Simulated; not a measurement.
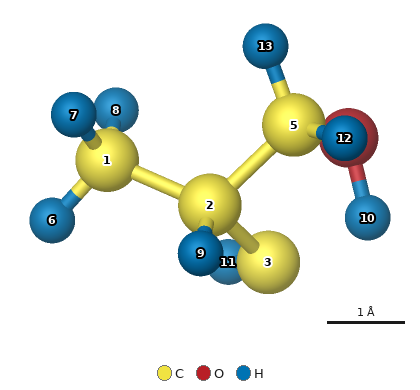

Fig. 1: The input geometry (ball-and-stick view, seen at a tilt; atoms are numbered from 1 in the order of the input).

**Run report: C4H8O, molecular dynamics (part 1 of 4)**

System: C4H8O.
Method: RKS B3LYP-D4/def2-SVP.

It belongs to a series of runs on one base structure; here: dynamics from the highest image of the converged band. Figures and captions count atoms from 1; the log counts them from 0 in places.

### Input file
```yaml
crystal:
  periodic: [false, false, false]
  atoms:
    - { symbol: C, position_ang: [-0.665402, -0.528726, 1.249148] }
    - { symbol: C, position_ang: [0.388201, 0.181082, 0.398709] }
    - { symbol: C, position_ang: [1.220523, -0.695555, -0.530182] }
    - { symbol: O, position_ang: [0.042507, 0.075766, -1.873308] }
    - { symbol: C, position_ang: [-0.210959, 0.984161, -0.765488] }
    - { symbol: H, position_ang: [-0.196383, -1.215359, 1.972615] }
    - { symbol: H, position_ang: [-1.276268, 0.192326, 1.819044] }
    - { symbol: H, position_ang: [-1.342433, -1.119889, 0.610289] }
    - { symbol: H, position_ang: [1.043206, 0.792859, 1.046921] }
    - { symbol: H, position_ang: [1.11162, -0.042308, -1.800145] }
    - { symbol: H, position_ang: [0.925133, -1.76103, -0.484516] }
    - { symbol: H, position_ang: [0.277273, 1.958382, -0.939722] }
    - { symbol: H, position_ang: [-1.296721, 1.14349, -0.688564] }
basis:
  gaussian: { orbitals: def2-SVP }
hamiltonian:
  xc: b3lyp
  dispersion: d4
md:
  timestep: 0.5
  n_steps: 200
  ensemble: nve
  temperature: 100.0
  initial_velocities: maxwell_boltzmann
  seed: 8246
```

Machine: 2 threads of Intel Xeon (Sapphire Rapids), 16 GiB of memory available, shared host.

Launched with:
```bash
dft run input.yaml --threads 2 --pin off --max-ram 3072MiB --backend cpu --events-out ev --progress --plain --runs-dir out
```

### The program's output
```
Engine: dft, x86_64-unknown-linux-gnu
Functional definition: B3LYP
  parameter a0 = 0.2
  parameter ax = 0.72
  parameter ac = 0.81
  exchange = (1 - a0 - ax)*slater_x + ax*b88_x + a0*exact_x
  correlation = (1 - ac)*vwn_rpa_c + ac*lyp_c
1253 factors; integrals over basis functions are off by at most 4.3e-4 eV
mean field evaluation 1: about -6309.5448 eV, gradient 5.3e1 eV
mean field evaluation 2: about -6305.4930 eV, gradient 6.9e1 eV
mean field evaluation 4: about -6316.3299 eV, gradient 5.1e0 eV
mean field evaluation 8: about -6316.4076 eV, gradient 5.2e-2 eV
mean field evaluation 16: about -6316.4076 eV, gradient 2.8e-5 eV
mean field -6316.40764044 eV, -232.1236993712 hartree, gradient 2.7e-5 eV, S^2 0.000000; 0 other end points of the search recorded, 0 dependent functions left out
the calculation of the forces begins
reference -6316.40785831 eV, -232.1237073780 hartree; 20, 20 occupied and 90, 90 virtual orbitals, 1253 factors
md step     0: t =     0.00 fs  T =   100.0 K  F+E_penalty+E_count = -6316.78287929 eV  E_kin = 0.142186 eV  conserved = -6316.64069329 eV  (27 SCF iters)
these checks for a lower state are left out or cut short: starts, cluster_reference, orbital_swaps, neighbouring_geometries, increment
1253 factors; integrals over basis functions are off by at most 4.3e-4 eV
mean field -6316.40387094 eV, -232.1235608449 hartree, gradient 9.0e-5 eV, S^2 0.000000; 0 other end points of the search recorded, 0 dependent functions left out
the calculation of the forces begins
reference -6316.40408873 eV, -232.1235688485 hartree; 20, 20 occupied and 90, 90 virtual orbitals, 1253 factors
md step     1: t =     0.50 fs  T =    97.3 K  F+E_penalty+E_count = -6316.77898248 eV  E_kin = 0.138332 eV  conserved = -6316.64065025 eV  (28 SCF iters)
[... from here on the SCF iterations and repeated set-up lines of each step are left out, up to the last step ...]
md step     2: t =     1.00 fs  T =    89.8 K  F+E_penalty+E_count = -6316.76814820 eV  E_kin = 0.127665 eV  conserved = -6316.64048345 eV  (29 SCF iters)
md step     3: t =     1.50 fs  T =    79.4 K  F+E_penalty+E_count = -6316.75306685 eV  E_kin = 0.112827 eV  conserved = -6316.64024009 eV  (25 SCF iters)
md step     4: t =     2.00 fs  T =    68.6 K  F+E_penalty+E_count = -6316.73758100 eV  E_kin = 0.097575 eV  conserved = -6316.64000595 eV  (25 SCF iters)
md step     5: t =     2.50 fs  T =    60.1 K  F+E_penalty+E_count = -6316.72535457 eV  E_kin = 0.085484 eV  conserved = -6316.63987022 eV  (25 SCF iters)
md step     6: t =     3.00 fs  T =    55.3 K  F+E_penalty+E_count = -6316.71851061 eV  E_kin = 0.078631 eV  conserved = -6316.63988001 eV  (26 SCF iters)
md step     7: t =     3.50 fs  T =    54.1 K  F+E_penalty+E_count = -6316.71691560 eV  E_kin = 0.076901 eV  conserved = -6316.64001484 eV  (27 SCF iters)
md step     8: t =     4.00 fs  T =    55.1 K  F+E_penalty+E_count = -6316.71848412 eV  E_kin = 0.078283 eV  conserved = -6316.64020083 eV  (27 SCF iters)
md step     9: t =     4.50 fs  T =    56.2 K  F+E_penalty+E_count = -6316.72029687 eV  E_kin = 0.079944 eV  conserved = -6316.64035292 eV  (31 SCF iters)
md step    10: t =     5.00 fs  T =    55.9 K  F+E_penalty+E_count = -6316.71991218 eV  E_kin = 0.079499 eV  conserved = -6316.64041367 eV  (32 SCF iters)
md step    11: t =     5.50 fs  T =    53.4 K  F+E_penalty+E_count = -6316.71628080 eV  E_kin = 0.075913 eV  conserved = -6316.64036817 eV  (31 SCF iters)
md step    12: t =     6.00 fs  T =    49.1 K  F+E_penalty+E_count = -6316.71001288 eV  E_kin = 0.069775 eV  conserved = -6316.64023748 eV  (30 SCF iters)
md step    13: t =     6.50 fs  T =    44.3 K  F+E_penalty+E_count = -6316.70307782 eV  E_kin = 0.063015 eV  conserved = -6316.64006243 eV  (31 SCF iters)
md step    14: t =     7.00 fs  T =    41.0 K  F+E_penalty+E_count = -6316.69817248 eV  E_kin = 0.058283 eV  conserved = -6316.63988915 eV  (31 SCF iters)
md step    15: t =     7.50 fs  T =    41.0 K  F+E_penalty+E_count = -6316.69798808 eV  E_kin = 0.058229 eV  conserved = -6316.63975886 eV  (31 SCF iters)
md step    16: t =     8.00 fs  T =    45.6 K  F+E_penalty+E_count = -6316.70454791 eV  E_kin = 0.064848 eV  conserved = -6316.63970007 eV  (31 SCF iters)
md step    17: t =     8.50 fs  T =    55.6 K  F+E_penalty+E_count = -6316.71874556 eV  E_kin = 0.079022 eV  conserved = -6316.63972355 eV  (30 SCF iters)
md step    18: t =     9.00 fs  T =    70.6 K  F+E_penalty+E_count = -6316.74017729 eV  E_kin = 0.100359 eV  conserved = -6316.63981833 eV  (28 SCF iters)
md step    19: t =     9.50 fs  T =    89.6 K  F+E_penalty+E_count = -6316.76732572 eV  E_kin = 0.127374 eV  conserved = -6316.63995217 eV  (31 SCF iters)
md step    20: t =    10.00 fs  T =   111.1 K  F+E_penalty+E_count = -6316.79808673 eV  E_kin = 0.158010 eV  conserved = -6316.64007663 eV  (31 SCF iters)
md step    21: t =    10.50 fs  T =   133.9 K  F+E_penalty+E_count = -6316.83055269 eV  E_kin = 0.190415 eV  conserved = -6316.64013778 eV  (32 SCF iters)
md step    22: t =    11.00 fs  T =   157.4 K  F+E_penalty+E_count = -6316.86387853 eV  E_kin = 0.223786 eV  conserved = -6316.64009227 eV  (32 SCF iters)
md step    23: t =    11.50 fs  T =   182.2 K  F+E_penalty+E_count = -6316.89897041 eV  E_kin = 0.259041 eV  conserved = -6316.63992955 eV  (31 SCF iters)
md step    24: t =    12.00 fs  T =   210.3 K  F+E_penalty+E_count = -6316.93866595 eV  E_kin = 0.298976 eV  conserved = -6316.63968955 eV  (32 SCF iters)
md step    25: t =    12.50 fs  T =   244.5 K  F+E_penalty+E_count = -6316.98714722 eV  E_kin = 0.347692 eV  conserved = -6316.63945556 eV  (32 SCF iters)
md step    26: t =    13.00 fs  T =   287.9 K  F+E_penalty+E_count = -6317.04868945 eV  E_kin = 0.409376 eV  conserved = -6316.63931378 eV  (31 SCF iters, 3 dispersion substeps)
md step    27: t =    13.50 fs  T =   342.5 K  F+E_penalty+E_count = -6317.12628800 eV  E_kin = 0.486963 eV  conserved = -6316.63932521 eV  (31 SCF iters, 3 dispersion substeps)
md step    28: t =    14.00 fs  T =   408.9 K  F+E_penalty+E_count = -6317.22083187 eV  E_kin = 0.581387 eV  conserved = -6316.63944499 eV  (31 SCF iters, 3 dispersion substeps)
md step    29: t =    14.50 fs  T =   486.7 K  F+E_penalty+E_count = -6317.33158610 eV  E_kin = 0.692039 eV  conserved = -6316.63954704 eV  (31 SCF iters, 3 dispersion substeps)
md step    30: t =    15.00 fs  T =   575.5 K  F+E_penalty+E_count = -6317.45780099 eV  E_kin = 0.818255 eV  conserved = -6316.63954590 eV  (30 SCF iters, 3 dispersion substeps)
md step    31: t =    15.50 fs  T =   675.3 K  F+E_penalty+E_count = -6317.59975755 eV  E_kin = 0.960211 eV  conserved = -6316.63954669 eV  (30 SCF iters, 3 dispersion substeps)
md step    32: t =    16.00 fs  T =   785.9 K  F+E_penalty+E_count = -6317.75733576 eV  E_kin = 1.117498 eV  conserved = -6316.63983810 eV  (31 SCF iters, 3 dispersion substeps)
md step    33: t =    16.50 fs  T =   904.3 K  F+E_penalty+E_count = -6317.92640846 eV  E_kin = 1.285770 eV  conserved = -6316.64063825 eV  (31 SCF iters, 3 dispersion substeps)
md step    34: t =    17.00 fs  T =  1023.0 K  F+E_penalty+E_count = -6318.09643122 eV  E_kin = 1.454607 eV  conserved = -6316.64182431 eV  (31 SCF iters, 3 dispersion substeps)
md step    35: t =    17.50 fs  T =  1132.0 K  F+E_penalty+E_count = -6318.25250299 eV  E_kin = 1.609522 eV  conserved = -6316.64298090 eV  (31 SCF iters, 3 dispersion substeps)
md step    36: t =    18.00 fs  T =  1221.8 K  F+E_penalty+E_count = -6318.38100960 eV  E_kin = 1.737285 eV  conserved = -6316.64372503 eV  (28 SCF iters, 3 dispersion substeps)
md step    37: t =    18.50 fs  T =  1287.5 K  F+E_penalty+E_count = -6318.47455178 eV  E_kin = 1.830607 eV  conserved = -6316.64394486 eV  (30 SCF iters, 3 dispersion substeps)
md step    38: t =    19.00 fs  T =  1328.8 K  F+E_penalty+E_count = -6318.53310944 eV  E_kin = 1.889342 eV  conserved = -6316.64376743 eV  (31 SCF iters, 3 dispersion substeps)
md step    39: t =    19.50 fs  T =  1349.3 K  F+E_penalty+E_count = -6318.56191413 eV  E_kin = 1.918508 eV  conserved = -6316.64340641 eV  (29 SCF iters, 3 dispersion substeps)
md step    40: t =    20.00 fs  T =  1354.0 K  F+E_penalty+E_count = -6318.56824459 eV  E_kin = 1.925222 eV  conserved = -6316.64302211 eV  (29 SCF iters, 3 dispersion substeps)
md step    41: t =    20.50 fs  T =  1347.8 K  F+E_penalty+E_count = -6318.55903412 eV  E_kin = 1.916336 eV  conserved = -6316.64269850 eV  (29 SCF iters, 3 dispersion substeps)
md step    42: t =    21.00 fs  T =  1334.4 K  F+E_penalty+E_count = -6318.53977901 eV  E_kin = 1.897337 eV  conserved = -6316.64244218 eV  (29 SCF iters, 3 dispersion substeps)
md step    43: t =    21.50 fs  T =  1316.9 K  F+E_penalty+E_count = -6318.51461050 eV  E_kin = 1.872396 eV  conserved = -6316.64221447 eV  (29 SCF iters, 3 dispersion substeps)
md step    44: t =    22.00 fs  T =  1297.6 K  F+E_penalty+E_count = -6318.48699524 eV  E_kin = 1.845017 eV  conserved = -6316.64197776 eV  (29 SCF iters, 3 dispersion substeps)
md step    45: t =    22.50 fs  T =  1279.1 K  F+E_penalty+E_count = -6318.46042133 eV  E_kin = 1.818709 eV  conserved = -6316.64171269 eV  (29 SCF iters, 3 dispersion substeps)
md step    46: t =    23.00 fs  T =  1264.0 K  F+E_penalty+E_count = -6318.43873379 eV  E_kin = 1.797295 eV  conserved = -6316.64143881 eV  (29 SCF iters, 3 dispersion substeps)
md step    47: t =    23.50 fs  T =  1255.2 K  F+E_penalty+E_count = -6318.42589429 eV  E_kin = 1.784678 eV  conserved = -6316.64121645 eV  (29 SCF iters, 3 dispersion substeps)
md step    48: t =    24.00 fs  T =  1254.7 K  F+E_penalty+E_count = -6318.42517424 eV  E_kin = 1.784055 eV  conserved = -6316.64111912 eV  (29 SCF iters, 3 dispersion substeps)
md step    49: t =    24.50 fs  T =  1263.8 K  F+E_penalty+E_count = -6318.43809413 eV  E_kin = 1.796897 eV  conserved = -6316.64119713 eV  (29 SCF iters, 3 dispersion substeps)
md step    50: t =    25.00 fs  T =  1281.5 K  F+E_penalty+E_count = -6318.46357146 eV  E_kin = 1.822125 eV  conserved = -6316.64144690 eV  (30 SCF iters, 3 dispersion substeps)
md step    51: t =    25.50 fs  T =  1305.3 K  F+E_penalty+E_count = -6318.49778862 eV  E_kin = 1.855972 eV  conserved = -6316.64181695 eV  (30 SCF iters, 3 dispersion substeps)
md step    52: t =    26.00 fs  T =  1331.1 K  F+E_penalty+E_count = -6318.53494622 eV  E_kin = 1.892706 eV  conserved = -6316.64224019 eV  (29 SCF iters, 3 dispersion substeps)
md step    53: t =    26.50 fs  T =  1354.4 K  F+E_penalty+E_count = -6318.56840102 eV  E_kin = 1.925724 eV  conserved = -6316.64267676 eV  (29 SCF iters, 3 dispersion substeps)
md step    54: t =    27.00 fs  T =  1370.2 K  F+E_penalty+E_count = -6318.59142941 eV  E_kin = 1.948300 eV  conserved = -6316.64312978 eV  (29 SCF iters, 3 dispersion substeps)
md step    55: t =    27.50 fs  T =  1374.0 K  F+E_penalty+E_count = -6318.59731922 eV  E_kin = 1.953691 eV  conserved = -6316.64362797 eV  (26 SCF iters, 3 dispersion substeps)
md step    56: t =    28.00 fs  T =  1360.9 K  F+E_penalty+E_count = -6318.57911442 eV  E_kin = 1.934944 eV  conserved = -6316.64417013 eV  (27 SCF iters, 3 dispersion substeps)
md step    57: t =    28.50 fs  T =  1325.9 K  F+E_penalty+E_count = -6318.52987140 eV  E_kin = 1.885223 eV  conserved = -6316.64464805 eV  (26 SCF iters, 3 dispersion substeps)
md step    58: t =    29.00 fs  T =  1265.8 K  F+E_penalty+E_count = -6318.44458539 eV  E_kin = 1.799811 eV  conserved = -6316.64477455 eV  (26 SCF iters, 3 dispersion substeps)
md step    59: t =    29.50 fs  T =  1182.0 K  F+E_penalty+E_count = -6318.32473883 eV  E_kin = 1.680633 eV  conserved = -6316.64410568 eV  (26 SCF iters, 3 dispersion substeps)
md step    60: t =    30.00 fs  T =  1084.7 K  F+E_penalty+E_count = -6318.18469406 eV  E_kin = 1.542344 eV  conserved = -6316.64235055 eV  (26 SCF iters, 3 dispersion substeps)
md step    61: t =    30.50 fs  T =   995.2 K  F+E_penalty+E_count = -6318.05497940 eV  E_kin = 1.415026 eV  conserved = -6316.63995338 eV  (26 SCF iters, 3 dispersion substeps)
md step    62: t =    31.00 fs  T =   939.6 K  F+E_penalty+E_count = -6317.97430536 eV  E_kin = 1.335996 eV  conserved = -6316.63830970 eV  (26 SCF iters, 3 dispersion substeps)
md step    63: t =    31.50 fs  T =   935.2 K  F+E_penalty+E_count = -6317.96848954 eV  E_kin = 1.329701 eV  conserved = -6316.63878811 eV  (26 SCF iters, 3 dispersion substeps)
md step    64: t =    32.00 fs  T =   977.5 K  F+E_penalty+E_count = -6318.03106414 eV  E_kin = 1.389820 eV  conserved = -6316.64124378 eV  (26 SCF iters, 3 dispersion substeps)
md step    65: t =    32.50 fs  T =  1042.1 K  F+E_penalty+E_count = -6318.12579569 eV  E_kin = 1.481738 eV  conserved = -6316.64405768 eV  (26 SCF iters, 3 dispersion substeps)
md step    66: t =    33.00 fs  T =  1100.3 K  F+E_penalty+E_count = -6318.21021292 eV  E_kin = 1.564514 eV  conserved = -6316.64569925 eV  (29 SCF iters, 3 dispersion substeps)
md step    67: t =    33.50 fs  T =  1134.2 K  F+E_penalty+E_count = -6318.25841896 eV  E_kin = 1.612647 eV  conserved = -6316.64577204 eV  (29 SCF iters, 3 dispersion substeps)
md step    68: t =    34.00 fs  T =  1141.5 K  F+E_penalty+E_count = -6318.26784802 eV  E_kin = 1.623081 eV  conserved = -6316.64476688 eV  (29 SCF iters, 3 dispersion substeps)
md step    69: t =    34.50 fs  T =  1131.7 K  F+E_penalty+E_count = -6318.25257063 eV  E_kin = 1.609175 eV  conserved = -6316.64339598 eV  (26 SCF iters, 3 dispersion substeps)
md step    70: t =    35.00 fs  T =  1118.6 K  F+E_penalty+E_count = -6318.23265445 eV  E_kin = 1.590451 eV  conserved = -6316.64220309 eV  (25 SCF iters, 3 dispersion substeps)
md step    71: t =    35.50 fs  T =  1114.2 K  F+E_penalty+E_count = -6318.22573803 eV  E_kin = 1.584270 eV  conserved = -6316.64146825 eV  (25 SCF iters, 3 dispersion substeps)
md step    72: t =    36.00 fs  T =  1126.2 K  F+E_penalty+E_count = -6318.24256616 eV  E_kin = 1.601317 eV  conserved = -6316.64124930 eV  (26 SCF iters, 3 dispersion substeps)
md step    73: t =    36.50 fs  T =  1156.6 K  F+E_penalty+E_count = -6318.28598171 eV  E_kin = 1.644518 eV  conserved = -6316.64146414 eV  (24 SCF iters, 3 dispersion substeps)
md step    74: t =    37.00 fs  T =  1202.8 K  F+E_penalty+E_count = -6318.35212058 eV  E_kin = 1.710158 eV  conserved = -6316.64196255 eV  (25 SCF iters, 3 dispersion substeps)
md step    75: t =    37.50 fs  T =  1259.0 K  F+E_penalty+E_count = -6318.43262500 eV  E_kin = 1.790052 eV  conserved = -6316.64257338 eV  (24 SCF iters, 3 dispersion substeps)
md step    76: t =    38.00 fs  T =  1318.0 K  F+E_penalty+E_count = -6318.51714350 eV  E_kin = 1.874008 eV  conserved = -6316.64313579 eV  (25 SCF iters, 3 dispersion substeps)
md step    77: t =    38.50 fs  T =  1373.1 K  F+E_penalty+E_count = -6318.59581644 eV  E_kin = 1.952287 eV  conserved = -6316.64352981 eV  (27 SCF iters, 3 dispersion substeps)
md step    78: t =    39.00 fs  T =  1419.0 K  F+E_penalty+E_count = -6318.66130532 eV  E_kin = 2.017603 eV  conserved = -6316.64370200 eV  (25 SCF iters, 3 dispersion substeps)
md step    79: t =    39.50 fs  T =  1453.1 K  F+E_penalty+E_count = -6318.70976009 eV  E_kin = 2.066100 eV  conserved = -6316.64365995 eV  (26 SCF iters, 3 dispersion substeps)
md step    80: t =    40.00 fs  T =  1475.0 K  F+E_penalty+E_count = -6318.74071986 eV  E_kin = 2.097272 eV  conserved = -6316.64344806 eV  (26 SCF iters, 3 dispersion substeps)
md step    81: t =    40.50 fs  T =  1486.3 K  F+E_penalty+E_count = -6318.75641861 eV  E_kin = 2.113292 eV  conserved = -6316.64312709 eV  (25 SCF iters, 3 dispersion substeps)
md step    82: t =    41.00 fs  T =  1489.7 K  F+E_penalty+E_count = -6318.76092380 eV  E_kin = 2.118167 eV  conserved = -6316.64275679 eV  (26 SCF iters, 3 dispersion substeps)
md step    83: t =    41.50 fs  T =  1488.9 K  F+E_penalty+E_count = -6318.75936750 eV  E_kin = 2.116971 eV  conserved = -6316.64239645 eV  (26 SCF iters, 3 dispersion substeps)
md step    84: t =    42.00 fs  T =  1487.5 K  F+E_penalty+E_count = -6318.75709046 eV  E_kin = 2.114967 eV  conserved = -6316.64212357 eV  (26 SCF iters, 3 dispersion substeps)
md step    85: t =    42.50 fs  T =  1488.3 K  F+E_penalty+E_count = -6318.75817747 eV  E_kin = 2.116140 eV  conserved = -6316.64203771 eV  (25 SCF iters, 3 dispersion substeps)
md step    86: t =    43.00 fs  T =  1492.0 K  F+E_penalty+E_count = -6318.76367534 eV  E_kin = 2.121428 eV  conserved = -6316.64224719 eV  (26 SCF iters, 3 dispersion substeps)
md step    87: t =    43.50 fs  T =  1496.1 K  F+E_penalty+E_count = -6318.77017722 eV  E_kin = 2.127292 eV  conserved = -6316.64288473 eV  (25 SCF iters, 3 dispersion substeps)
md step    88: t =    44.00 fs  T =  1494.0 K  F+E_penalty+E_count = -6318.76830130 eV  E_kin = 2.124202 eV  conserved = -6316.64409899 eV  (25 SCF iters, 3 dispersion substeps)
md step    89: t =    44.50 fs  T =  1473.4 K  F+E_penalty+E_count = -6318.74095130 eV  E_kin = 2.095008 eV  conserved = -6316.64594307 eV  (28 SCF iters, 3 dispersion substeps)
md step    90: t =    45.00 fs  T =  1417.4 K  F+E_penalty+E_count = -6318.66336540 eV  E_kin = 2.015315 eV  conserved = -6316.64805084 eV  (29 SCF iters, 3 dispersion substeps)
md step    91: t =    45.50 fs  T =  1308.7 K  F+E_penalty+E_count = -6318.50995887 eV  E_kin = 1.860823 eV  conserved = -6316.64913632 eV  (28 SCF iters, 3 dispersion substeps)
md step    92: t =    46.00 fs  T =  1144.7 K  F+E_penalty+E_count = -6318.27454900 eV  E_kin = 1.627559 eV  conserved = -6316.64699029 eV  (29 SCF iters, 3 dispersion substeps)
md step    93: t =    46.50 fs  T =   956.9 K  F+E_penalty+E_count = -6318.00110355 eV  E_kin = 1.360521 eV  conserved = -6316.64058234 eV  (29 SCF iters, 3 dispersion substeps)
md step    94: t =    47.00 fs  T =   814.9 K  F+E_penalty+E_count = -6317.79237532 eV  E_kin = 1.158643 eV  conserved = -6316.63373279 eV  (28 SCF iters, 3 dispersion substeps)
md step    95: t =    47.50 fs  T =   785.4 K  F+E_penalty+E_count = -6317.75007699 eV  E_kin = 1.116782 eV  conserved = -6316.63329500 eV  (29 SCF iters, 3 dispersion substeps)
md step    96: t =    48.00 fs  T =   872.1 K  F+E_penalty+E_count = -6317.87999197 eV  E_kin = 1.240042 eV  conserved = -6316.63994979 eV  (29 SCF iters, 3 dispersion substeps)
md step    97: t =    48.50 fs  T =  1009.8 K  F+E_penalty+E_count = -6318.08283894 eV  E_kin = 1.435777 eV  conserved = -6316.64706182 eV  (29 SCF iters, 3 dispersion substeps)
md step    98: t =    49.00 fs  T =  1122.2 K  F+E_penalty+E_count = -6318.24545524 eV  E_kin = 1.595589 eV  conserved = -6316.64986651 eV  (26 SCF iters, 3 dispersion substeps)
md step    99: t =    49.50 fs  T =  1170.6 K  F+E_penalty+E_count = -6318.31330724 eV  E_kin = 1.664455 eV  conserved = -6316.64885272 eV  (29 SCF iters, 3 dispersion substeps)
md step   100: t =    50.00 fs  T =  1156.4 K  F+E_penalty+E_count = -6318.29051570 eV  E_kin = 1.644177 eV  conserved = -6316.64633856 eV  (29 SCF iters, 3 dispersion substeps)
md step   101: t =    50.50 fs  T =  1100.3 K  F+E_penalty+E_count = -6318.20839025 eV  E_kin = 1.564496 eV  conserved = -6316.64389431 eV  (29 SCF iters, 3 dispersion substeps)
md step   102: t =    51.00 fs  T =  1026.2 K  F+E_penalty+E_count = -6318.10113483 eV  E_kin = 1.459050 eV  conserved = -6316.64208444 eV  (30 SCF iters, 3 dispersion substeps)
```

Run time: the B3LYP-D4/def2-SVP dynamics run behind this (13 atoms in its input) took 7.2 min (wall time) on 2 threads of Intel Xeon Platinum 8488C (Sapphire Rapids). The machine was shared with other jobs. The program was a development build.
